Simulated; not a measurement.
# Calculations on CH9FOSi

**1. Relaxation**

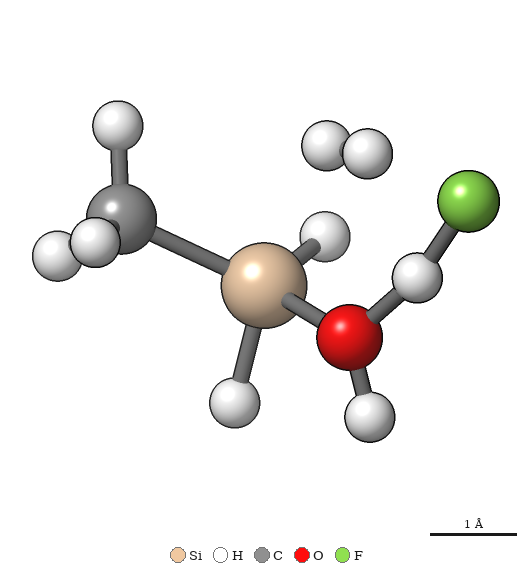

Starting structure of CH$_{9}$FOSi (started from a transition state, displaced along its imaginary mode). The picture is a ball-and-stick view, seen at a tilt.

All numbers below come from an electronic-structure code, RKS PBE0-D4/def2-TZVP.

The input:
```yaml
crystal:
  periodic: [false, false, false]
  atoms:
    - {symbol: Si, position_ang: [-0.522291, -0.166208, -0.543230]}
    - {symbol: H, position_ang: [0.197262, -0.755651, 1.206832]}
    - {symbol: H, position_ang: [-1.122569, 0.555406, -1.678453]}
    - {symbol: H, position_ang: [-1.482087, -1.257803, -0.248001]}
    - {symbol: C, position_ang: [1.164521, -0.704778, -1.191790]}
    - {symbol: H, position_ang: [-0.593215, 1.125050, 1.600097]}
    - {symbol: O, position_ang: [-0.621199, 1.272446, 0.472877]}
    - {symbol: H, position_ang: [0.101001, -0.353304, 1.696173]}
    - {symbol: F, position_ang: [-0.424299, 0.729806, 2.636649]}
    - {symbol: H, position_ang: [1.882544, 0.116096, -1.105383]}
    - {symbol: H, position_ang: [1.592480, -1.586554, -0.707136]}
    - {symbol: H, position_ang: [1.054992, -0.917298, -2.267471]}
    - {symbol: H, position_ang: [-1.227040, 1.942892, 0.128936]}
basis:
  gaussian: {orbitals: def2-TZVP}
hamiltonian: {xc: pbe0, dispersion: d4}
relax: {f_tol: 0.005, max_steps: 200}
```

Command:
```bash
dft run in.yaml --threads 8 --pin off --events-out ev --progress --plain --max-ram 19148MiB
```

Q: Where does the relaxation end?

A: After 34 accepted moves (36 points after the start) the energy has fallen by 184.2 kJ/mol. The largest force component goes from 5.1 to 0.0031 eV/Å. The line search rejected the trial steps at points 8, 25 of the run, counted from 0. H2 moves most after the best rigid fit: 1.57 Å. By element the largest moves are H 1.57 Å, F 1.48 Å, Si 0.60 Å, O 0.40 Å, C 0.34 Å. Near-neighbour distances that change, for instance: Si1–H2 1.982 → 3.769 Å, H6–O7 1.137 → 1.647 Å, H6–F9 1.122 → 0.944 Å, H2–H8 0.641 → 0.748 Å. Bonds break, among them: H6–O7 (1.14 → 1.65 Å). Bond angles that change, for instance: H3–Si1–O7 91.2° → 108.6°, C5–Si1–O7 118.8° → 106.0°, H3–Si1–C5 103.8° → 112.4°. Among other motions, groups turn about Si1–O7 by about 45°.

Step by step:

```
step  E − E(0), kJ/mol  largest force component, eV/Å      note
   0              0.00                         5.0599          
   1            -76.91                         2.4750          
   2           -111.98                         2.3612          
   3           -152.45                         0.9154          
   4           -164.51                         1.4426          
   5           -167.10                         2.0536          
   6           -175.27                         0.4556          
   7           -177.10                         0.1169          
   8           -174.78                         1.1384  rejected
   9           -177.93                         0.1626          
  10           -178.77                         0.1667          
  11           -179.45                         0.2328          
  13           -180.50                         0.0881          
  14           -180.91                         0.3588          
  15           -181.27                         0.1806          
  17           -182.05                         0.6316          
  18           -182.74                         0.2135          
  20           -183.24                         0.0407          
  21           -183.38                         0.2759          
  22           -183.59                         0.0860          
  24           -183.84                         0.0747          
  25           -183.74                         0.2712  rejected
  26           -183.96                         0.0503          
  28           -184.07                         0.1104          
  29           -184.11                         0.0682          
  31           -184.20                         0.0212          
  32           -184.20                         0.0234          
  33           -184.21                         0.0228          
  35           -184.22                         0.0101          
  36           -184.22                         0.0031
```

Final geometry:

```xyz
13

Si   -0.7030    0.0800   -1.0626
H    -0.4054   -1.8349    2.1700
H    -1.1291    0.7060   -2.3434
H    -1.5988   -1.0761   -0.7918
C     1.0827   -0.3980   -1.0718
H     0.2153    1.2560    1.4000
O    -0.8727    1.2066    0.1652
H    -0.0665   -1.1884    2.3319
F     0.8661    1.1928    2.0811
H     1.7151    0.4703   -1.2693
H     1.3744   -0.8203   -0.1080
H     1.2712   -1.1436   -1.8484
H    -1.7491    1.5497    0.3472
```

After the run, drawn alike:

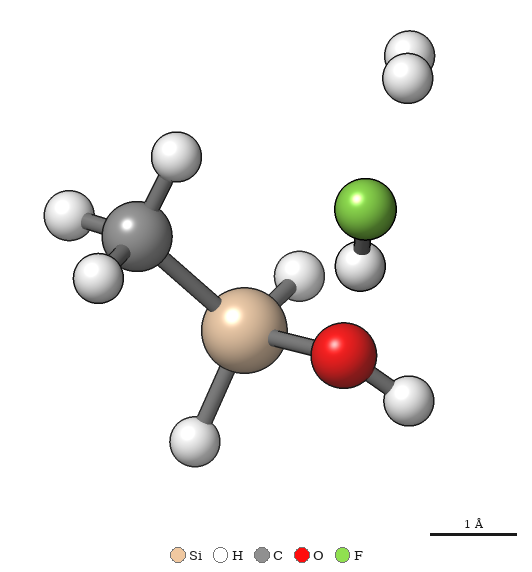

**2. Relaxation**

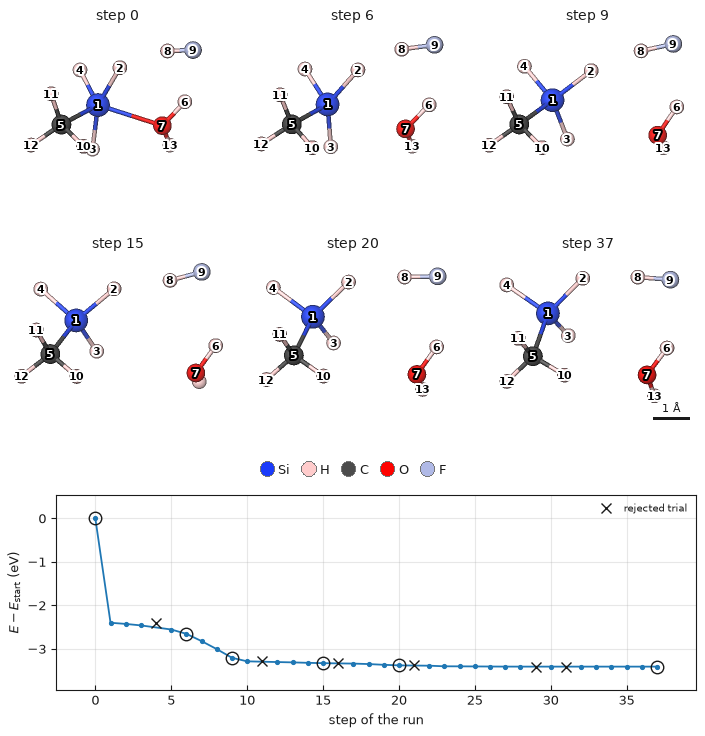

Frames of a relaxation of CH9FOSi (started from a transition state, displaced along its imaginary mode), marked on the history of the run. Style: ball-and-stick. Shown from a free direction.

Method: RKS PBE0-D4/def2-TZVP.

Input file:
```yaml
crystal:
  periodic: [false, false, false]
  atoms:
    - {symbol: Si, position_ang: [-0.413126, -0.322152, -0.421694]}
    - {symbol: H, position_ang: [0.153747, -0.705977, 0.902349]}
    - {symbol: H, position_ang: [-1.080201, 0.527589, -1.560214]}
    - {symbol: H, position_ang: [-1.515007, -1.334051, -0.305085]}
    - {symbol: C, position_ang: [1.187958, -0.738271, -1.263532]}
    - {symbol: H, position_ang: [-0.590091, 1.324835, 1.420825]}
    - {symbol: O, position_ang: [-0.625618, 1.382808, 0.461845]}
    - {symbol: H, position_ang: [-0.159588, -0.096491, 2.171716]}
    - {symbol: F, position_ang: [-0.247350, 0.390239, 2.705437]}
    - {symbol: H, position_ang: [1.874417, 0.102383, -1.106150]}
    - {symbol: H, position_ang: [1.621013, -1.606804, -0.769972]}
    - {symbol: H, position_ang: [1.079450, -0.899551, -2.330415]}
    - {symbol: H, position_ang: [-1.285505, 1.975543, 0.094989]}
basis:
  gaussian: {orbitals: def2-TZVP}
hamiltonian: {xc: pbe0, dispersion: d4}
relax: {f_tol: 0.005, max_steps: 200}
```

Command:
```bash
dft run in.yaml --threads 8 --pin off --events-out ev --progress --plain --max-ram 19148MiB
```

### What happens along the run?

The atom that moves furthest after the best rigid fit is H4 (1.40 Å). By element the largest moves are H 1.40 Å, O 1.09 Å, Si 0.80 Å, F 0.68 Å, C 0.18 Å. Among the contacts that change: Si1–O7 1.932 → 3.397 Å, H8–F9 0.728 → 0.934 Å, Si1–H3 1.569 → 1.484 Å, Si1–H4 1.501 → 1.488 Å. Bonds break, among them: Si1–O7 (1.93 → 3.40 Å). Bond angles that change, for instance: H2–Si1–H3 161.0° → 107.6°, H2–Si1–C5 91.0° → 110.1°, H3–Si1–C5 99.1° → 113.4°. The energy falls by 3.406 eV in 31 accepted moves (37 points after the start). The largest force component goes from 19 to 0.003 eV/Å. The line search rejected the trial steps at points 4, 11, 16, 21, 29, 31 of the run, counted from 0. Cost: 55 s on 8 threads of Arm Neoverse V1, on a shared host. From step 0 to 6: H atoms move most (0.31 Å), energy −2.652 eV. From step 6 to 9: O7 moves most (0.52 Å), energy −0.550 eV. From step 9 to 15: H atoms move most (0.49 Å), energy −0.124 eV. From step 15 to 20: H13 moves most (0.52 Å), energy −0.051 eV. From step 20 to 37: H13 moves most (0.36 Å), energy −0.029 eV.

| step | E − E(0), eV | largest force component, eV/Å | note |
| --- | --- | --- | --- |
| 0 | 0.0000 | 19.4711 |  |
| 1 | -2.3975 | 0.8730 |  |
| 2 | -2.4242 | 0.7506 |  |
| 3 | -2.4585 | 0.3643 |  |
| 4 | -2.4047 | 1.3840 | rejected |
| 5 | -2.5526 | 0.3199 |  |
| 6 | -2.6523 | 0.3757 |  |
| 7 | -2.8199 | 0.5066 |  |
| 8 | -3.0035 | 0.6604 |  |
| 9 | -3.2025 | 0.4712 |  |
| 10 | -3.2844 | 0.2292 |  |
| 11 | -3.2690 | 0.8041 | rejected |
| 13 | -3.3085 | 0.2694 |  |
| 14 | -3.3188 | 0.3734 |  |
| 16 | -3.3252 | 0.8081 | rejected |
| 17 | -3.3363 | 0.2430 |  |
| 19 | -3.3641 | 0.1175 |  |
| 20 | -3.3773 | 0.5849 |  |
| 21 | -3.3587 | 1.1357 | rejected |
| 23 | -3.3986 | 0.1614 |  |
| 24 | -3.3996 | 0.1812 |  |
| 26 | -3.4036 | 0.0976 |  |
| 27 | -3.4053 | 0.0169 |  |
| 28 | -3.4057 | 0.0147 |  |
| 30 | -3.4059 | 0.0070 |  |
| 31 | -3.4058 | 0.0525 | rejected |
| 33 | -3.4059 | 0.0171 |  |
| 34 | -3.4059 | 0.0129 |  |
| 36 | -3.4059 | 0.0053 |  |
| 37 | -3.4059 | 0.0030 |  |

**3. Reaction**

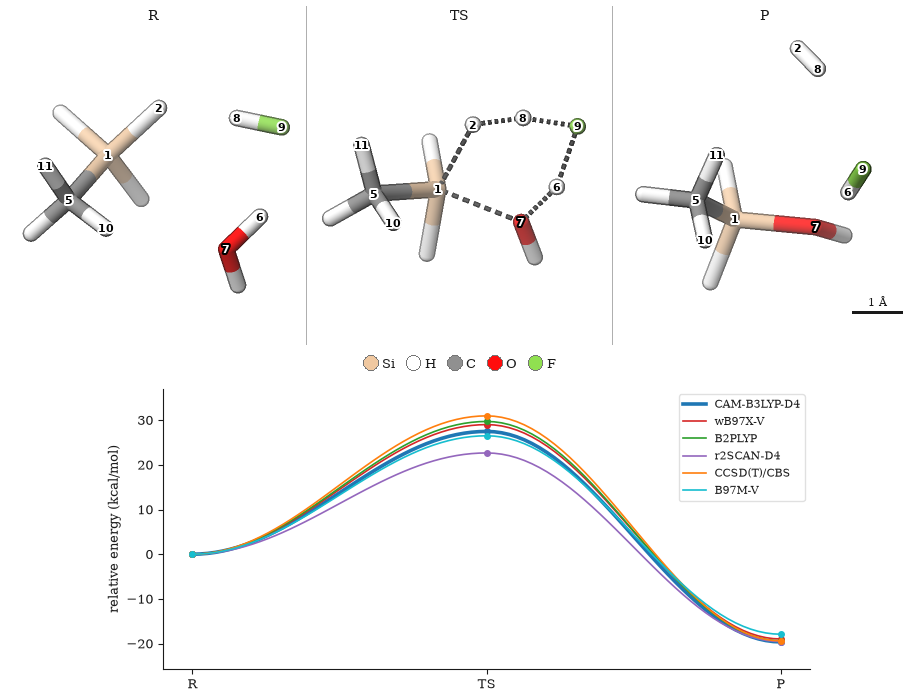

A reaction step of CH9FOSi, with its energy diagram. Style: stick. Shown from a free direction. Dashed sticks mark bonds that form or break.

Stationary points at PBE0-D4/def2-TZVP, single-point energies with CAM-B3LYP-D4, wB97X-V, B2PLYP, r2SCAN-D4, CCSD(T)/CBS, B97M-V (def2-TZVPP where no basis is named). The energies are electronic, without zero-point or thermal terms, and both ends are the minima reached downhill from the saddle, with any fragments still in contact. CCSD(T)/CBS stands for a frozen-core estimate: MP2 correlation extrapolated from def2-TZVPP and def2-QZVPP, CCSD(T) minus MP2 from the smaller set.

### Describe the step and its energetics.

Counted by bonded pieces, R holds CH₆Si + HF + H₂O and P holds CH₆OSi + HF + H₂. From R over the saddle to P, bonds form: O–Si (3.40 → 1.84 → 1.67 Å), H–H (1.60 → 1.03 → 0.75 Å), F–H (2.00 → 1.36 → 0.94 Å). Bonds break: H–Si (1.50 → 1.74 → 3.77 Å), H–O (0.96 → 1.05 → 1.65 Å), F–H (0.93 → 1.12 → 2.57 Å). The saddle has one imaginary mode, 780i cm⁻¹. With CAM-B3LYP-D4 the barrier is 27.5 kcal/mol from R and 47.1 kcal/mol from P, and P lies 19.6 kcal/mol below R.

```tsv
level	barrier from R (kcal/mol)	barrier from P (kcal/mol)	P less R (kcal/mol)
CAM-B3LYP-D4	27.5	47.1	−19.6
wB97X-V	29.0	48.0	−19.0
B2PLYP	29.7	49.1	−19.4
r2SCAN-D4	22.7	42.2	−19.5
CCSD(T)/CBS	31.0	50.3	−19.4
B97M-V	26.5	44.4	−17.9
```

Against CCSD(T)/CBS, B2PLYP comes closest on the barrier from R (−1.2 kcal/mol) and r2SCAN-D4 misses most (−8.3 kcal/mol).
